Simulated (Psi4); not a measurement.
Run report: SiF2, single-point calculation

System: SiF2.
Method: FNO-CCSD/aug-cc-pVDZ, RHF, ZORA (Psi4 1.11).

The geometry comes from this level: PBE0-D4/def2-TZVP.

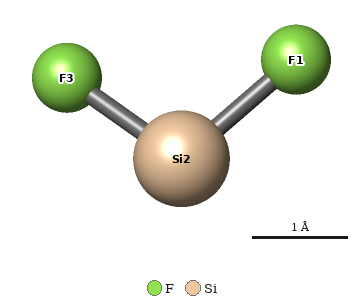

Fig. 1: The structure (ball-and-stick view, seen at a tilt; atoms are numbered from 1 in the order of the input).

### Input (f2si.inp)
```
memory 1.6 GB

molecule system {
  0 1
  F      0.31426145     2.35611053     0.43350317
  Si    -1.12419807    -0.08768329    -0.62379859
  F      0.80993662    -2.26842724     0.19029542
  units bohr
}

set {
  basis        aug-cc-pVDZ
  reference    rhf
  scf_type     df
  freeze_core  false
  cc_type      df
  diis         false
  cachelevel   1
  maxiter      100
  relativistic zora
}

energy("fno-ccsd")
print_variables()
```

Run on 1 thread of Intel Xeon @ 2.50GHz (Skylake/Cascade Lake), 16 GiB of memory available, shared host.

Run as:
```bash
psi4 -n 1 f2si.inp f2si.out
```

### Output
```
Psi4 1.11 release

Relativistic analytic gradients are not implemented yet, re-routing to finite differences.
    For method 'FNO-CCSD', SCF Algorithm Type (re)set to DISK_DF.

   => Loading Basis Set <=

    Name: AUG-CC-PVDZ
    Role: ORBITAL
    Keyword: BASIS

         ---------------------------------------------------------
                                   SCF
                              RHF Reference
                        1 Threads,   1525 MiB Core
         ---------------------------------------------------------

  ==> Geometry <==

    Molecular point group: cs
    Full point group: Cs

    Geometry (in Bohr), charge = 0, multiplicity = 1:

       Center              X                  Y                   Z               Mass
    ------------   -----------------  -----------------  -----------------  -----------------
         F            0.658573337206     2.379280510549     0.000000000000    18.998403162730
         SI          -1.110675056577    -0.076109714679     0.000000000000    27.976926534650
         F            0.976999620983    -2.267201833308     0.000000000000    18.998403162730

  Running in cs symmetry.

  Rotational constants: A =      0.99991  B =      0.29216  C =      0.22610 [cm^-1]
  Rotational constants: A =  29976.59919  B =   8758.79541  C =   6778.26835 [MHz]
  Nuclear repulsion =  100.658413757844158

  Charge       = 0
  Multiplicity = 1
  Electrons    = 32
  Nalpha       = 16
  Nbeta        = 16

  ==> Algorithm <==

  SCF Algorithm Type is DISK_DF.
  DIIS disabled.
  MOM disabled.
  Fractional occupation disabled.
  Guess Type is SAD.
  Energy threshold   = 1.00e-08
  Density threshold  = 1.00e-08
  Integral threshold = 1.00e-12

  ==> Primary Basis <==

  Basis Set: AUG-CC-PVDZ
    Blend: AUG-CC-PVDZ
    Number of shells: 29
    Number of basis functions: 73
    Number of Cartesian functions: 79
    Spherical Harmonics?: true
    Max angular momentum: 2

   => Loading Basis Set <=

    Name: (AUG-CC-PVDZ AUX)
    Role: JKFIT
    Keyword: DF_BASIS_SCF

  ==> Integral Setup <==

  ==> DiskDFJK: Density-Fitted J/K Matrices <==

    J tasked:                  Yes
    K tasked:                  Yes
    wK tasked:                  No
    Integrals threads:           1
    Memory [MiB]:             1144
    Algorithm:                Core
    Integral Cache:           SAVE
    Schwarz Cutoff:          1E-12
    Fitting Condition:       1E-10

   => Auxiliary Basis Set <=

  Basis Set: (AUG-CC-PVDZ AUX)
    Blend: AUG-CC-PVDZ-JKFIT
    Number of shells: 96
    Number of basis functions: 300
    Number of Cartesian functions: 352
    Spherical Harmonics?: true
    Max angular momentum: 3

 OEINTS: Using relativistic (ZORA) kinetic integrals.

        ____  ____  ___  ___
       /_  / / __ \/ _ \/ _ |
        / /_/ /_/ / , _/ __ |
       /___/\____/_/|_/_/ |_|
      ========================

  ==> ZORA Details <==
    Total number of grid points: 743439
    Total number of batches: 5162
    Using 1 thread(s)

  Minimum eigenvalue in the overlap matrix is 1.3271626293E-03.
  Reciprocal condition number of the overlap matrix is 2.6975036075E-04.
    Using symmetric orthogonalization.

  ==> Pre-Iterations <==

  SCF Guess: Superposition of Atomic Densities via on-the-fly atomic UHF (no occupation information).

   -------------------------
    Irrep   Nso     Nmo
   -------------------------
     A'        51      51
     A"        22      22
   -------------------------
    Total      73      73
   -------------------------

  ==> Iterations <==

                           Total Energy        Delta E     RMS |[F,P]|

   @DF-RHF iter SAD:  -488.16564816826894   -4.88166e+02   0.00000e+00
   @DF-RHF iter   1:  -489.04069429461981   -8.75046e-01   7.64417e-03 ADIIS
   @DF-RHF iter   2:  -489.07828469737711   -3.75904e-02   5.18583e-03 ADIIS
   @DF-RHF iter   3:  -489.09982861097774   -2.15439e-02   1.97891e-03 ADIIS
   @DF-RHF iter   4:  -489.10187524449583   -2.04663e-03   1.31722e-03 ADIIS
   @DF-RHF iter   5:  -489.10343579265577   -1.56055e-03   2.16534e-04 ADIIS
   @DF-RHF iter   6:  -489.10347497665879   -3.91840e-05   8.10170e-05
   @DF-RHF iter   7:  -489.10348085427052   -5.87761e-06   5.34281e-05
   @DF-RHF iter   8:  -489.10348265579120   -1.80152e-06   3.44336e-05
   @DF-RHF iter   9:  -489.10348334057119   -6.84780e-07   2.31381e-05
   @DF-RHF iter  10:  -489.10348362453959   -2.83968e-07   1.52538e-05
   @DF-RHF iter  11:  -489.10348374679523   -1.22256e-07   1.02107e-05
   @DF-RHF iter  12:  -489.10348380028859   -5.34934e-08   6.77652e-06
   @DF-RHF iter  13:  -489.10348382387969   -2.35911e-08   4.52555e-06
   @DF-RHF iter  14:  -489.10348383432040   -1.04407e-08   3.01054e-06
   @DF-RHF iter  15:  -489.10348383894967   -4.62927e-09   2.00828e-06
   @DF-RHF iter  16:  -489.10348384100291   -2.05324e-09   1.33722e-06
   @DF-RHF iter  17:  -489.10348384191474   -9.11825e-10   8.91567e-07
   @DF-RHF iter  18:  -489.10348384231952   -4.04782e-10   5.93896e-07
   @DF-RHF iter  19:  -489.10348384249892   -1.79398e-10   3.95866e-07
   @DF-RHF iter  20:  -489.10348384257895   -8.00355e-11   2.63747e-07
   @DF-RHF iter  21:  -489.10348384261459   -3.56408e-11   1.75780e-07
   @DF-RHF iter  22:  -489.10348384263011   -1.55183e-11   1.17125e-07
   @DF-RHF iter  23:  -489.10348384263688   -6.76437e-12   7.80553e-08
   @DF-RHF iter  24:  -489.10348384264012   -3.24007e-12   5.20121e-08
   @DF-RHF iter  25:  -489.10348384264131   -1.19371e-12   3.46611e-08
   @DF-RHF iter  26:  -489.10348384264228   -9.66338e-13   2.30969e-08
   @DF-RHF iter  27:  -489.10348384264216    1.13687e-13   1.53916e-08
   @DF-RHF iter  28:  -489.10348384264250   -3.41061e-13   1.02566e-08
   @DF-RHF iter  29:  -489.10348384264307   -5.68434e-13   6.83485e-09
  Energy and wave function converged.

  ==> Post-Iterations <==

    Orbital Energies [Eh]
    ---------------------

    Doubly Occupied:

       1Ap   -69.263252     2Ap   -26.373978     3Ap   -26.373967
       4Ap    -6.261870     5Ap    -4.340184     1App   -4.339051
       6Ap    -4.337757     7Ap    -1.626954     8Ap    -1.603845
       9Ap    -0.801274    10Ap    -0.725945    11Ap    -0.700946
       2App   -0.688570     3App   -0.658671    12Ap    -0.646853
      13Ap    -0.409109

    Virtual:

       4App    0.018227    14Ap     0.052896    15Ap     0.058299
      16Ap     0.074397     5App    0.092494    17Ap     0.168136
      18Ap     0.183155    19Ap     0.208922    20Ap     0.237760
       6App    0.257330     7App    0.257691    21Ap     0.276539
       8App    0.316925     9App    0.327697    22Ap     0.330922
      23Ap     0.342684    24Ap     0.386322    25Ap     0.397199
      26Ap     0.434193    10App    0.550654    27Ap     0.570873
      28Ap     0.601636    29Ap     0.647788    11App    0.706894
      12App    0.717550    30Ap     0.750527    31Ap     0.801823
      32Ap     0.904214    33Ap     1.046399    13App    1.301919
      34Ap     1.312217    35Ap     1.375827    14App    1.393360
      36Ap     1.528343    15App    1.530046    16App    1.560218
      37Ap     1.570847    38Ap     1.597963    39Ap     1.655154
      17App    1.745546    18App    1.801481    40Ap     1.811030
      41Ap     1.892574    42Ap     2.135496    43Ap     2.195987
      44Ap     2.971424    45Ap     3.086780    46Ap     4.810466
      19App    4.823401    47Ap     4.869843    20App    4.892168
      21App    4.959124    22App    4.962678    48Ap     4.978958
      49Ap     5.047584    50Ap     5.071146    51Ap     5.098641

    Final Occupation by Irrep:
             Ap   App
    DOCC [    13,    3 ]
    NA   [    13,    3 ]
    NB   [    13,    3 ]

  @DF-RHF Final Energy:  -489.10348384264307

   => Energetics <=

    Nuclear Repulsion Energy =            100.6584137578441585
    One-Electron Energy =                -881.2193439457450950
    Two-Electron Energy =                 291.4574463452578357
    Total Energy =                       -489.1034838426430724

Computation Completed

Properties will be evaluated at   0.000000,   0.000000,   0.000000 [a0]

Properties computed using the SCF density matrix

 Multipole Moments:

 ------------------------------------------------------------------------------------
     Multipole            Electronic (a.u.)      Nuclear  (a.u.)        Total (a.u.)
 ------------------------------------------------------------------------------------

 L = 1.  Multiply by 2.5417464519 to convert [e a0] to [Debye]
 Dipole X            :          0.3352857           -0.8292942           -0.4940085
 Dipole Y            :          0.0229895           -0.0568279           -0.0338384
 Dipole Z            :          0.0000000            0.0000000            0.0000000
 Magnitude           :                                                    0.4951661

 ------------------------------------------------------------------------------------

	total time  =         11 seconds =       0.18 minutes

  A requested method does not make use of molecular symmetry: further calculations in C1 point group.

  Constructing Basis Sets for FNOCC...

   => Loading Basis Set <=

    Name: (AUG-CC-PVDZ AUX)
    Role: JKFIT
    Keyword: DF_BASIS_SCF

   => Loading Basis Set <=

    Name: (AUG-CC-PVDZ AUX)
    Role: RIFIT
    Keyword: DF_BASIS_CC

        *******************************************************
        *                                                     *
        *                       DF-CCSD                       *
        *                 Density-fitted CCSD                 *
        *                                                     *
        *                                                     *
        *******************************************************

  ==> 3-index integrals <==

 => Primary Basis Set <=

  Basis Set: AUG-CC-PVDZ
    Blend: AUG-CC-PVDZ
    Number of shells: 29
    Number of basis functions: 73
    Number of Cartesian functions: 79
    Spherical Harmonics?: true
    Max angular momentum: 2

 => Auxiliary Basis Set <=

  Basis Set: (AUG-CC-PVDZ AUX)
    Blend: AUG-CC-PVDZ-RI
    Number of shells: 72
    Number of basis functions: 236
    Number of Cartesian functions: 282
    Spherical Harmonics?: true
    Max angular momentum: 3

  DFTensor Memory: Qso construction needs 0.019 GiB; user supplied 1.416 GiB.
    Number of auxiliary functions:         236

  ==> Frozen Natural Orbitals <==

        Doubles contribution to MP2 energy in full space:      -0.506311070084

        Cutoff for significant NO occupancy: 1.000e-06

        Number of virtual orbitals in original space:     57
        Number of virtual orbitals in truncated space:    57

  ==> Memory <==

        Total memory available:              1.490 [GiB]
        CCSD memory requirements:            0.040 [GiB]
            3-index integrals:               0.009 [GiB]
            CCSD intermediates:              0.031 [GiB]

  ==> Input parameters <==

        Freeze core orbitals?                  no
        Use frozen natural orbitals?          yes
        r_convergence:                  1.000e-07
        e_convergence:                  1.000e-06
        Number of DIIS vectors:                 8
        Number of frozen core orbitals:         0
        Number of active occupied orbitals:    16
        Number of active virtual orbitals:     57
        Number of frozen virtual orbitals:      0

  Begin singles and doubles coupled cluster iterations

   Iter  DIIS          Energy       d(Energy)          |d(T)|     time
      0   0 1   -0.5063110526   -0.5063110526    0.3086338747        0
      1   1 1   -0.5012941626    0.0050168900    0.0808836725        1
      2   2 1   -0.5157534151   -0.0144592525    0.0304670533        0
      3   3 1   -0.5179880308   -0.0022346157    0.0152986074        1
      4   4 1   -0.5176692289    0.0003188019    0.0030033721        0
      5   5 1   -0.5176085985    0.0000606305    0.0012582300        1
      6   6 1   -0.5176408474   -0.0000322489    0.0003654730        1
      7   7 1   -0.5176351340    0.0000057134    0.0001220282        0
      8   8 1   -0.5176322962    0.0000028378    0.0000353383        1
      9   8 2   -0.5176338310   -0.0000015348    0.0000115143        1
     10   8 3   -0.5176335853    0.0000002457    0.0000042677        0
     11   8 4   -0.5176335463    0.0000000390    0.0000011469        1
     12   8 5   -0.5176335451    0.0000000012    0.0000004132        1
     13   8 6   -0.5176335351    0.0000000100    0.0000001390        0
     14   8 7   -0.5176335314    0.0000000036    0.0000000450        1

  CCSD iterations converged!

        T1 diagnostic:                        0.012635639073
        D1 diagnostic:                        0.044976037001

        OS MP2 FNO correction:               -0.000000012392
        SS MP2 FNO correction:               -0.000000005065
        MP2 FNO correction:                  -0.000000017457

        OS MP2 correlation energy:           -0.369219795091
        SS MP2 correlation energy:           -0.137091274993
        MP2 correlation energy:              -0.506311070084
      * MP2 total energy:                  -489.609794912727

        OS CCSD correlation energy:          -0.395983480715
        SS CCSD correlation energy:          -0.121650068184
        CCSD correlation energy:             -0.517633548900
      * CCSD total energy:                 -489.621117391543

  Total time for CCSD iterations:       7.72 s (user)
                                        1.05 s (system)
                                           9 s (total)

  Time per iteration:                   0.55 s (user)
                                        0.07 s (system)
                                        0.64 s (total)

	total time  =          9 seconds =       0.15 minutes

	total time  =          9 seconds =       0.15 minutes

  Variable Map:
  ----------------------------------------------------------------------------
  "CC D1 DIAGNOSTIC"                      =>       0.044976037001
  "CC T1 DIAGNOSTIC"                      =>       0.012635639073
  "CCSD CORRELATION ENERGY"               =>      -0.517633548900
  "CCSD DOUBLES ENERGY"                   =>      -0.517633548900
  "CCSD ITERATIONS"                       =>      15.000000000000
  "CCSD OPPOSITE-SPIN CORRELATION ENERGY" =>      -0.395983480715
  "CCSD SAME-SPIN CORRELATION ENERGY"     =>      -0.121650068184
  "CCSD SINGLES ENERGY"                   =>       0.000000000000
  "CCSD TOTAL ENERGY"                     =>    -489.621117391543
  "CURRENT CORRELATION ENERGY"            =>      -0.517633548900
  "CURRENT ENERGY"                        =>    -489.621117391543
  "CURRENT REFERENCE ENERGY"              =>    -489.103483842643
  "DD SOLVATION ENERGY"                   =>       0.000000000000
  "HF KINETIC ENERGY"                     =>     486.678534838818
  "HF POTENTIAL ENERGY"                   =>    -975.782018681461
  "HF TOTAL ENERGY"                       =>    -489.103483842643
  "HF VIRIAL RATIO"                       =>       2.004982650415
  "MP2 CORRELATION ENERGY"                =>      -0.506311070084
  "MP2 DOUBLES ENERGY"                    =>      -0.506311070084
  "MP2 OPPOSITE-SPIN CORRELATION ENERGY"  =>      -0.369219795091
  "MP2 SAME-SPIN CORRELATION ENERGY"      =>      -0.137091274993
  "MP2 SINGLES ENERGY"                    =>       0.000000000000
  "MP2 TOTAL ENERGY"                      =>    -489.609794912727
  "NAUX (CC)"                             =>     236.000000000000
  "NAUX (SCF)"                            =>     300.000000000000
  "NUCLEAR REPULSION ENERGY"              =>     100.658413757844
  "ONE-ELECTRON ENERGY"                   =>    -881.219343945745
  "PCM POLARIZATION ENERGY"               =>       0.000000000000
  "PE ENERGY"                             =>       0.000000000000
  "SCF ITERATION ENERGY"                  =>    -489.103483842643
  "SCF ITERATIONS"                        =>      29.000000000000
  "SCF TOTAL ENERGY"                      =>    -489.103483842643
  "TWO-ELECTRON ENERGY"                   =>     291.457446345258

  Array Variable Map:
  ----------------------------------------------------------------------------
  "CC ALPHA-ALPHA PAIR ENERGIES"          =>       0.000000000000 ... 0.000000000000 16 by 16
  "CC ALPHA-BETA PAIR ENERGIES"           =>      -0.000006752407 ... -0.029944076307 16 by 16
  "CC SINGLET PAIR ENERGIES"              =>      -0.000006752407 ... -0.029944076307 16 by 16
  "CC TRIPLET PAIR ENERGIES"              =>       0.000000000000 ... 0.000000000000 16 by 16
  "CCSD ALPHA-ALPHA PAIR ENERGIES"        =>       0.000000000000 ... 0.000000000000 16 by 16
  "CCSD ALPHA-BETA PAIR ENERGIES"         =>      -0.000006752407 ... -0.029944076307 16 by 16
  "CCSD SINGLET PAIR ENERGIES"            =>      -0.000006752407 ... -0.029944076307 16 by 16
  "CCSD TRIPLET PAIR ENERGIES"            =>       0.000000000000 ... 0.000000000000 16 by 16
  "CURRENT DIPOLE"                        =>      -0.494008503568 ... 0.000000000000 1 by 3
  "MP2 ALPHA-ALPHA PAIR ENERGIES"         =>       0.000000000000 ... 0.000000000000 16 by 16
  "MP2 ALPHA-BETA PAIR ENERGIES"          =>      -0.000007593729 ... -0.021277826370 16 by 16
  "MP2 SINGLET PAIR ENERGIES"             =>      -0.000007593729 ... -0.021277826370 16 by 16
  "MP2 TRIPLET PAIR ENERGIES"             =>       0.000000000000 ... 0.000000000000 16 by 16
  "SCF DIPOLE"                            =>      -0.494008503568 ... 0.000000000000 1 by 3
  "SCF TOTAL ENERGIES"                    =>    -488.165648168269 ... -489.103483842643 1 by 30

    Psi4 run time: 0:00:21.29
```

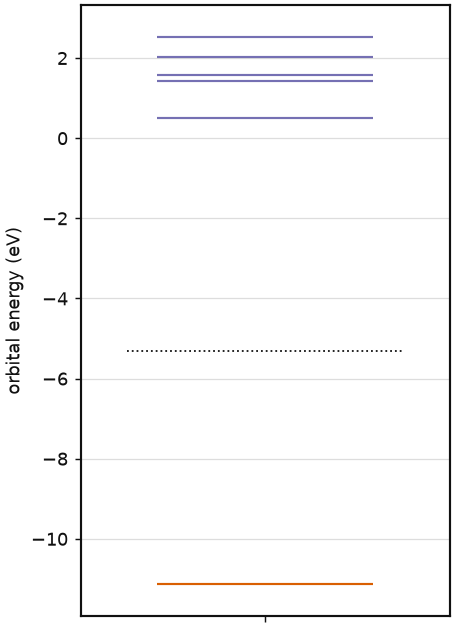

Fig. 2: Orbital energies near the frontier (SCF reference); the dotted line parts filled from empty levels, and levels within 0.02 eV of each other stand side by side. Highest filled −11.13 eV, lowest empty 0.50 eV, 11.63 eV apart.

### Results in brief

```csv
quantity,value
outcome,converged
total energy,−489.621117 hartree
SCF energy,−489.103484 hartree
MP2 energy,−489.609795 hartree
CCSD energy,−489.621117 hartree
correlation energy,−0.517634 hartree
basis functions,73
T1 diagnostic,0.013
HOMO of the SCF reference,−11.13 eV
LUMO of the SCF reference,0.50 eV
wall time,23 s
peak memory,0.35 GiB
```

### Remarks

Settings noted for this run: freeze_core set to false (from true); diis set to false; cachelevel set to 1.
